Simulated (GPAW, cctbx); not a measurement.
## Bonding in ZrSc2Be2 as X-rays see it

Question: by how much does bonding change the X-ray structure factors of ZrSc2Be2, how firmly does DFT give the change, and what does a routine refinement make of it?

The start was made by putting kin elements into a known structure type; the compound need not exist, or be stable, in this form. All numbers below are calculated.

**1. Find the equilibrium geometry**

The density hangs on the geometry, so cell and atoms are relaxed first, with the symmetry held. The cutoff is set higher than for the density because stress converges slowly with plane waves.

Settings: GPAW 26.7.0, PBE, 570 eV, 5×5×5 k-points, Fermi–Dirac width 0.1 eV, BFGS to 0.03 eV/Å.

```text
cell
1.0
    -3.876000000    0.000000000    0.000000000
    -1.938000000   -2.590500000    3.987000000
    -1.938000000    2.590500000    3.987000000
Zr Sc Be
1 2 2
Direct
0.000000000 0.000000000 0.000000000
0.803500000 0.696500000 0.696500000
0.196500000 0.303500000 0.303500000
0.500000000 0.709800000 0.290200000
0.500000000 0.290200000 0.709800000
```

```console
$ OMP_NUM_THREADS=1 mpirun -n 4 gpaw python run.py > gpaw.log
```

```text
BFGS:    0      -23.424292        1.540549
BFGS:    1      -23.499259        1.439869
BFGS:    2      -23.814322        0.797072
BFGS:    3      -23.866640        0.458717
...
BFGS:   21      -23.945701        0.055879
BFGS:   22      -23.946353        0.041572
BFGS:   23      -23.946798        0.019322
cell  4.0183 5.2506 5.2506  66.31 67.50 67.50
volume 90.229 A^3, largest force 0.020 eV/A, largest stress 0.15 GPa
```

The cell moved far, while the k-mesh and basis were chosen for the start, so the final shape may be somewhat biased.

After 23 steps the volume has changed by +12.7 % and the energy by -0.523 eV; the largest stress left is 0.15 GPa. It took 8.5 min on 4 cores of Arm Neoverse N1 (shared host), peak memory 1.2 GiB.

Relaxed structure: Immm (no. 71), a = 4.0183 Å, b = 5.7432 Å, c = 7.8196 Å, α = 90.00°, β = 90.00°, γ = 90.00°.

```
atom  mult.    x       y       z
 Zr1      2    0       0       0
 Sc1      4    0     1/2  0.1960
 Be1      4  1/2  0.3073       0
```

**2. The all-electron density**

X-rays see the whole electron density, so the PAW density is rebuilt with its core regions. Subtracting spherical free atoms from the same code cancels the cores and leaves the deformation density Δρ, the part due to bonding.

Settings: PBE, 450 eV, 7×7×7 k-points, Fermi–Dirac width 0.1 eV; primitive cell of 5 atoms.

```console
$ OMP_NUM_THREADS=1 mpirun -n 4 gpaw python run.py > gpaw.log
```

```text
|iter:   1|       0s |  -25.443908 | +0.38 |       |
|iter:   2|       3s |  -24.959004 | -0.73 | -1.03 |
|iter:   3|       7s |  -23.821260 | -0.12 | -1.09 |
...
|iter:  10|      33s |  -23.801682c| -6.18 | -4.45c|
|iter:  11|      37s |  -23.801681c| -6.89 | -4.88c|
|iter:  12|      39s |  -23.801681c| -7.55c| -5.48c|
```

```text
gpts.py:43: UserWarning: Initial realspace grid (20,27,27) inconsistent with symmetries.
gpts.py:43: UserWarning: Initial realspace grid (20,27,27) inconsistent with symmetries.
gpts.py:43: UserWarning: Initial realspace grid (20,27,27) inconsistent with symmetries.
gpts.py:43: UserWarning: Initial realspace grid (20,27,27) inconsistent with symmetries.
gpts.py:70: UserWarning: Using symmetrized grid: (27,27,27).
gpts.py:70: UserWarning: Using symmetrized grid: (27,27,27).
gpts.py:70: UserWarning: Using symmetrized grid: (27,27,27).
gpts.py:70: UserWarning: Using symmetrized grid: (27,27,27).
grid (54, 54, 54)  electrons 90.000  moved by bonding 0.719 e
deformation density beyond 0.5 A of the nuclei: max 0.065, min -0.090 e/A^3
atom        x       y       z   Voronoi charge  moment
Zr1    0.0000  0.0000  0.0000      0.130       0.00
Sc2    0.8040  0.6960  0.6960      0.179       0.00
Sc3    0.1960  0.3040  0.3040      0.179       0.00
Be4    0.5000  0.6927  0.3073     -0.244       0.00
Be5    0.5000  0.3073  0.6927     -0.244       0.00
mean inner potential of superposed free atoms 18.671 V
total magnetic moment 0.000 muB
```

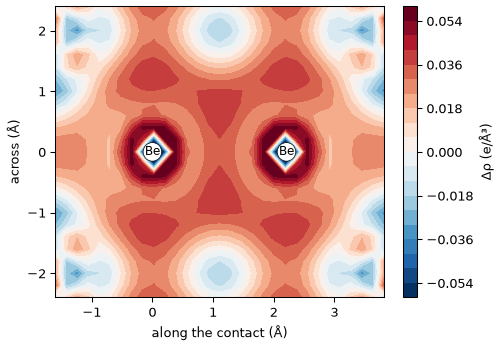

Deformation density in a plane through the shortest contact of the Be atom at the origin; red gains electrons, blue loses them.

Be gains most (-0.24 e) and Sc loses most (+0.18 e); Be is the most electronegative element, but the order of the others doesn't follow electronegativity. Along the shortest contact from the Be atom at the map's origin, Be–Be at 2.21 Å, Δρ is +0.04 e/Å³ at the midpoint; the highest value on the line, +0.04, lies at the edge of the range, 0.5 Å from Be, and is an atomic rather than a bond feature: little piles up between the atoms. At the midpoints of other shortest contacts it is +0.02 (Zr–Be, 2.67 Å), +0.01 (Sc–Be, 2.76 Å), -0.02 (Sc–Sc, 3.06 Å) and -0.02 (Zr–Sc, 3.11 Å) e/Å³. Point values carry grid noise of about 0.01 e/Å³. The run needed 12 iterations, 54 s.

**3. Structure factors**

The Fourier components of Δρ, added to those of the free atoms, give the static X-ray structure factors; the Mott–Bethe relation turns them into the Fourier components V of the potential that fast electrons feel.

```text
static structure factors of the conventional cell: F in electrons, V (Mott-Bethe) in volts
   h  k  l      d  |F| table  |F| free   |F| DFT   change   |V| free  |V| DFT  change %
   0  1  1  4.6289    43.631    43.634    43.427   -0.207     1.505    1.617      7.5
   0  0  2  3.9098    26.481    26.608    27.790    1.182     1.559    1.100    -29.4
   1  0  1  3.5740    80.809    80.783    80.228   -0.554     3.628    3.808      5.0
   1  1  0  3.2924     4.376     4.497     4.482   -0.016     0.788    0.784     -0.5
   0  2  0  2.8716   121.979   121.818   121.023   -0.795     6.315    6.481      2.6
   1  1  2  2.5184   113.033   112.902   112.597   -0.305     6.139    6.188      0.8
   0  1  3  2.3735   109.447   109.271   108.800   -0.471     5.236    5.304      1.3
   0  2  2  2.3144     9.688     9.692     9.626   -0.067     0.966    0.957     -0.9
   1  2  1  2.2386    85.737    85.649    85.391   -0.258     4.372    4.405      0.8
   1  0  3  2.1868     3.793     3.792     3.965    0.173     1.371    1.393      1.5
   2  0  0  2.0091   120.804   120.674   120.352   -0.322     6.083    6.116      0.5
   0  0  4  1.9549    76.562    76.495    76.785    0.290     3.618    3.590     -0.8
   0  3  1  1.8595    45.367    45.337    45.215   -0.122     1.827    1.838      0.6
   2  1  1  1.8430    36.533    36.515    36.667    0.152     0.853    0.840     -1.5
```

The largest X-ray change is +1.18 e on 002, 4.4 % of |F|. For electrons V goes as (Z − F)/g², so a change of F counts against Z − F, which is small at low angle and wherever the atoms' terms cancel: |V| of 002 moves by -29.4 % (1.56 to 1.10 V) against +4.4 % in |F|. The last three rows change by 0.29 e or less, against 1.18 e at the top: the effect is concentrated at low angle. The tabulated Hartree–Fock atoms differ from the free DFT atoms by up to 0.18 e, so the choice of reference atom matters too.

**4. Convergence**

Cutoff and k-mesh: one is changed at a time, to find what the result needs.

```
         run  ΔF 002 (e)  ΔF 020 (e)  ΔF 101 (e)  q(Be) (e)  moved (e)     time
450 eV 7×7×7      +1.182      -0.795      -0.554     -0.244      0.719     54 s
250 eV 7×7×7      +1.179      -0.811      -0.561     -0.244      0.710     19 s
350 eV 7×7×7      +1.183      -0.799      -0.555     -0.244      0.716     36 s
750 eV 7×7×7      +1.182      -0.796      -0.556     -0.244      0.721  1.8 min
450 eV 2×2×2      +1.026      -0.775      -0.548     -0.243      0.699     15 s
450 eV 4×4×4      +1.186      -0.783      -0.546     -0.243      0.719     25 s
```

Within 0.02 e of the base on all three: 250 eV 7×7×7, 450 eV 4×4×4, 350 eV 7×7×7 and 750 eV 7×7×7; the cheapest takes 0.36 of the base's time. The largest error, 0.156 e, comes with 450 eV 2×2×2. Times are from shared hosts.

**5. What a spherical-atom refinement makes of it**

Routine crystallography fits spherical atoms. To see the bias, intensities are simulated from tabulated atoms plus the DFT change ΔF, so that bonding alone can misfit (3044 reflections of the full sphere, merged to the counts below, to 0.5 Å, 1 % proportional noise plus counting noise, assumed isotropic U as listed, Δρ smeared by the mean U) and refined with cctbx over different ranges.

| range | data | R1 | GooF | U Zr1 (true 0.0053) | U Sc1 (true 0.0066) | U Be1 (true 0.0098) | largest shift (Å) | Δρ max, min (e/Å³) |
| --- | --- | --- | --- | --- | --- | --- | --- | --- |
| all data | 461 | 0.0040 | 1.06 | 0.0053 | 0.0066 | 0.0102 | 0.0001 | 0.22, -0.17 |
| low resolution, d > 0.84 | 112 | 0.0037 | 1.30 | 0.0053 | 0.0066 | 0.0102 | 0.0003 | 0.13, -0.09 |
| high order, d < 0.75 | 314 | 0.0043 | 0.98 | 0.0053 | 0.0066 | 0.0102 | 0.0005 | 0.12, -0.13 |
| occupancies free, d > 0.7 | 179 | 0.0034 | 1.15 | 0.0053 | 0.0066 | 0.0108 | 0.0003 | 0.16, -0.11 |

With all data GooF is 1.06, so at this noise the bonding hardly shows; the top residual peak lies 1.11 Å from Be and 1.11 Å from Be, between them. No U is off by more than 3 s.u. at low resolution. With Zr1 held at 1 and the scale free, the other occupancies refine to Sc1 1.000(0.001) and Be1 1.017(0.008), within three s.u. of full.

**6. Answer**

Bonding moves 0.72 e in the primitive cell of ZrSc2Be2 and changes the structure factors of the conventional cell in the table above by at most 1.18 e (002, 4.4 %), and among reflections above 2 % of the strongest by up to 4.6 % (103). The shortest bond, Be–Be, has Δρ = +0.04 e/Å³ at its midpoint. Within 0.02 e of the base on all three: 250 eV 7×7×7, 450 eV 4×4×4, 350 eV 7×7×7 and 750 eV 7×7×7; the cheapest takes 0.36 of the base's time. The largest error, 0.156 e, comes with 450 eV 2×2×2. With all data GooF is 1.06, so at this noise the bonding hardly shows. Limits: static density, frozen cores, no spin–orbit coupling.

[Outputs are excerpts: Python notices, other lines and further rows are left out; steps that failed or that the build refused (PBEsol, TPSS) are not shown.]

[Logs are printed without paths, hosts, clocks, repeated set-up lines and the standing remarks that a program may print on its own settings, such as how far it seeks lower states.]
